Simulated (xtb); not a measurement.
# Run report: C₃H₁₀Ge₃, frequency calculation (part 1 of 2)

C₃H₁₀Ge₃, SMILES CC#[C][GeH2][GeH2][GeH3], computed with GFN2-xTB (xtb 6.7.1).

The geometry was optimised with GFN2-xTB.

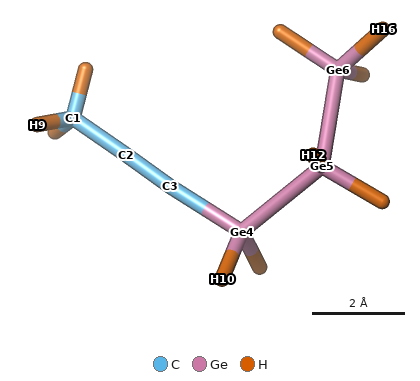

*The input geometry (stick view, seen at a tilt; atoms are numbered from 1 in the order of the input). Sticks mark near contacts.*

Bond lengths as drawn: C–C 1.21 to 1.45 Å, C–Ge 1.89 Å, C–H 1.09 Å, Ge–Ge 2.38 to 2.39 Å and Ge–H 1.50 to 1.52 Å.

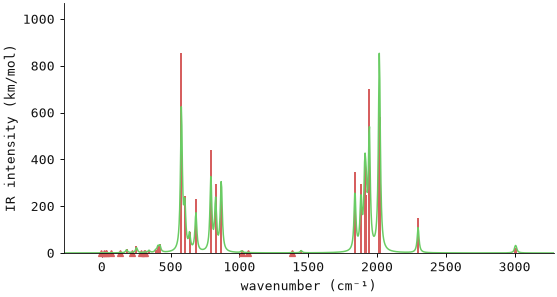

*Harmonic infrared spectrum, unscaled: sticks (degenerate modes added up, dark ones marked on the axis) with a Lorentzian envelope of 16 cm⁻¹ full width, scaled to the tallest stick.*

42 modes from 6i to 3011 cm⁻¹, none imaginary beyond the noise of the force constants (under 8i cm⁻¹). The strongest line is at 578 cm⁻¹ (853 km/mol).

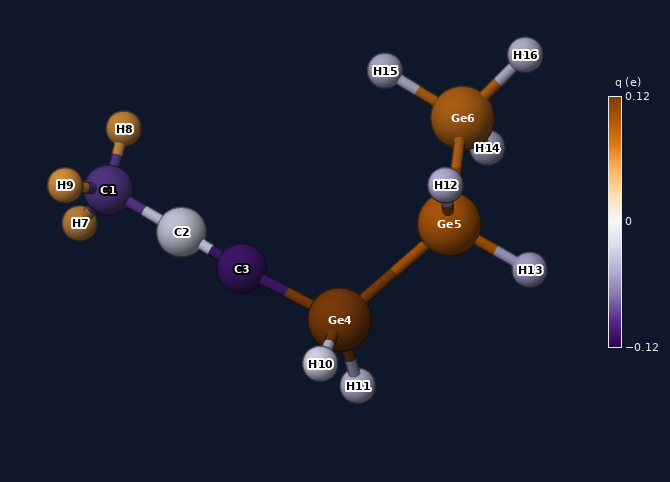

*Mulliken charges, as the colour of each atom (ball-and-stick view, seen at a tilt; atoms are numbered from 1 in the order of the input).*

By element: C −0.11 to −0.02, Ge +0.08 to +0.12 and H −0.05 to +0.06 e.

The input that produced these results follows, with the program's output.

### The input (mol.xyz)
```
16
start
C     -1.746891     1.478965     2.670764
C     -0.998645     0.433407     2.008541
C     -0.380081    -0.454044     1.474011
Ge     0.616312    -1.773449     0.550500
Ge     1.609954    -0.911089    -1.448577
Ge     0.343720     0.596249    -2.785924
H     -2.725369     1.103858     2.969724
H     -1.882230     2.324681     1.996808
H     -1.210654     1.814794     3.558012
H      1.638952    -2.303913     1.525682
H     -0.333516    -2.918053     0.290341
H      2.934145    -0.256505    -1.113184
H      2.059071    -2.065463    -2.321282
H     -0.833427    -0.040429    -3.465267
H     -0.233248     1.748913    -2.018029
H      1.141907     1.222097    -3.892120
```

### File xcontrol
```
$symmetry
   desy=0.1
$end
```

Launched with:
```bash
xtb mol.xyz --gfn 2 --hess -I xcontrol --parallel 1 | tee xtb.out
```

### Log
```
* xtb version 6.7.1
   ID    Z sym.   atoms
    1    6 C      1-3
    2   32 Ge     4-6
    3    1 H      7-16

           -------------------------------------------------
          |                Calculation Setup                |
           -------------------------------------------------

          program call               : xtb mol.xyz --gfn 2 --hess -I xcontrol --parallel 1
          coordinate file            : mol.xyz
          omp threads                :                     1

           -------------------------------------------------
          |                 G F N 2 - x T B                 |
           -------------------------------------------------

      * Hamiltonian:
        H0-scaling (s, p, d)           1.850000    2.230000    2.230000
        zeta-weighting                 0.500000
      * Dispersion:
        s8                             2.700000
        a1                             0.520000
        a2                             5.000000
        s9                             5.000000
      * Repulsion:
        kExp                           1.500000    1.000000
        rExp                           1.000000
      * Coulomb:
        alpha                          2.000000
        third order                    shell-resolved
        anisotropic                    true
        a3                             3.000000
        a5                             4.000000
        cn-shift                       1.200000
        cn-exp                         4.000000
        max-rad                        5.000000

          ...................................................
          :                      SETUP                      :
          :.................................................:
          :  # basis functions                  52          :
          :  # atomic orbitals                  49          :
          :  # shells                           25          :
          :  # electrons                        34          :
          :  max. iterations                   250          :
          :  Hamiltonian                  GFN2-xTB          :
          :  restarted?                      false          :
          :  GBSA solvation                  false          :
          :  PC potential                    false          :
          :  electronic temp.          300.0000000     K    :
          :  accuracy                    1.0000000          :
          :  -> integral cutoff          0.2500000E+02      :
          :  -> integral neglect         0.1000000E-07      :
          :  -> SCF convergence          0.1000000E-05 Eh   :
          :  -> wf. convergence          0.1000000E-03 e    :
          :  Broyden damping             0.4000000          :
          :  net charge                          0          :
          :  unpaired electrons                  0          :
          ...................................................

 iter      E             dE          RMSdq      gap      omega  full diag
   1    -17.3874693 -0.173875E+02  0.731E+00    4.29       0.0  T
   2    -17.3337593  0.537100E-01  0.579E+00    5.30       1.0  T
   3    -17.4146008 -0.808415E-01  0.419E+00    5.22       1.0  T
   4    -17.4707010 -0.561001E-01  0.175E+00    5.28       1.0  T
   5    -17.4663987  0.430231E-02  0.147E+00    5.21       1.0  T
   6    -17.4768335 -0.104349E-01  0.326E-01    5.22       1.0  T
   7    -17.4771870 -0.353465E-03  0.170E-01    5.23       1.0  T
   8    -17.4772030 -0.160107E-04  0.737E-02    5.24       1.0  T
   9    -17.4772750 -0.719851E-04  0.240E-02    5.23       1.0  T
  10    -17.4772770 -0.200342E-05  0.105E-02    5.23       2.4  T
  11    -17.4772771 -0.166350E-06  0.153E-03    5.23      16.4  T
  12    -17.4772772 -0.460662E-08  0.545E-04    5.23      45.8  T
  13    -17.4772772  0.137241E-10  0.283E-04    5.23      88.3  T

   *** convergence criteria satisfied after 13 iterations ***

         #    Occupation            Energy/Eh            Energy/eV
      -------------------------------------------------------------
         1        2.0000           -0.6333540             -17.2344
       ...           ...                  ...                  ...
        11        2.0000           -0.4409437             -11.9987
        12        2.0000           -0.4386819             -11.9371
        13        2.0000           -0.4328348             -11.7780
        14        2.0000           -0.4190343             -11.4025
        15        2.0000           -0.4085836             -11.1181
        16        2.0000           -0.4048180             -11.0157
        17        2.0000           -0.3876262             -10.5478 (HOMO)
        18                         -0.1953339              -5.3153 (LUMO)
        19                         -0.1885944              -5.1319
        20                         -0.1779291              -4.8417
        21                         -0.1644763              -4.4756
        22                         -0.1413655              -3.8468
       ...                                ...                  ...
        49                          1.8465060              50.2460
      -------------------------------------------------------------
                  HL-Gap            0.1922923 Eh            5.2325 eV
             Fermi-level           -0.2914801 Eh           -7.9316 eV

 SCC (total)                   0 d,  0 h,  0 min,  0.023 sec
 SCC setup                      ...        0 min,  0.000 sec (  0.627%)
 Dispersion                     ...        0 min,  0.000 sec (  0.500%)
 classical contributions        ...        0 min,  0.000 sec (  0.173%)
 integral evaluation            ...        0 min,  0.004 sec ( 15.608%)
 iterations                     ...        0 min,  0.012 sec ( 50.555%)
 molecular gradient             ...        0 min,  0.007 sec ( 31.488%)
 printout                       ...        0 min,  0.000 sec (  0.973%)

         :::::::::::::::::::::::::::::::::::::::::::::::::::::
         ::                     SUMMARY                     ::
         :::::::::::::::::::::::::::::::::::::::::::::::::::::
         :: total energy             -17.235787789148 Eh    ::
         :: gradient norm              0.000097776163 Eh/a0 ::
         :: HOMO-LUMO gap              5.232540683486 eV    ::
         ::.................................................::
         :: SCC energy               -17.477229902420 Eh    ::
         :: -> isotropic ES           -0.003668185995 Eh    ::
         :: -> anisotropic ES          0.001786585665 Eh    ::
         :: -> anisotropic XC          0.009590905505 Eh    ::
         :: -> dispersion             -0.011142771395 Eh    ::
         :: repulsion energy           0.241442113271 Eh    ::
         :: add. restraining           0.000000000000 Eh    ::
         :: total charge               0.000000000000 e     ::
         :::::::::::::::::::::::::::::::::::::::::::::::::::::

           -------------------------------------------------
          |                Numerical Hessian                |
           -------------------------------------------------
step length          :   0.00500
SCC accuracy         :   0.30000
Hessian scale factor :   1.00000
frozen atoms in %    :   0.00000    0
RMS gradient         :   0.00010
estimated CPU  time      0.02 min

writing file <hessian>.

 projected vibrational frequencies (cm⁻¹)
eigval :       -0.00    -0.00    -0.00     0.00     0.00     0.00
eigval :       -5.50    12.20    28.22    32.87    65.41   132.56
eigval :      179.71   221.45   251.58   284.59   308.44   316.23
eigval :      342.40   390.67   407.67   421.82   577.99   603.02
eigval :      637.27   683.48   792.20   826.47   865.48   868.54
eigval :      869.34  1015.47  1016.43  1063.79  1382.32  1448.52
eigval :     1449.23  1839.42  1883.11  1911.15  1920.34  1943.81
eigval :     2015.76  2018.03  2298.39  3003.77  3004.97  3011.34
           -------------------------------------------------
          |                Property Printout                |
           -------------------------------------------------

    * Orbital Energies and Occupations

         #    Occupation            Energy/Eh            Energy/eV
      -------------------------------------------------------------
         1        2.0000           -0.6333543             -17.2344
       ...           ...                  ...                  ...
         5        2.0000           -0.5889256             -16.0255
         6        2.0000           -0.5092731             -13.8580
         7        2.0000           -0.4964478             -13.5090
         8        2.0000           -0.4963009             -13.5050
         9        2.0000           -0.4473217             -12.1722
        10        2.0000           -0.4426531             -12.0452
        11        2.0000           -0.4409435             -11.9987
        12        2.0000           -0.4386818             -11.9371
        13        2.0000           -0.4328350             -11.7780
        14        2.0000           -0.4190346             -11.4025
        15        2.0000           -0.4085836             -11.1181
        16        2.0000           -0.4048180             -11.0157
        17        2.0000           -0.3876264             -10.5479 (HOMO)
        18                         -0.1953341              -5.3153 (LUMO)
        19                         -0.1885946              -5.1319
        20                         -0.1779293              -4.8417
        21                         -0.1644761              -4.4756
        22                         -0.1413653              -3.8467
        23                         -0.1253720              -3.4115
        24                         -0.1057190              -2.8768
        25                         -0.0681054              -1.8532
        26                         -0.0586295              -1.5954
        27                         -0.0354954              -0.9659
        28                         -0.0219002              -0.5959
       ...                                ...                  ...
        49                          1.8465058              50.2460
      -------------------------------------------------------------
                  HL-Gap            0.1922923 Eh            5.2325 eV
             Fermi-level           -0.2914803 Eh           -7.9316 eV
```

The xtb run behind this (16 atoms in its input) took 1.5 s (wall time) on one thread of Intel Xeon at 2.7 GHz. The host was shared, so the time is rough.
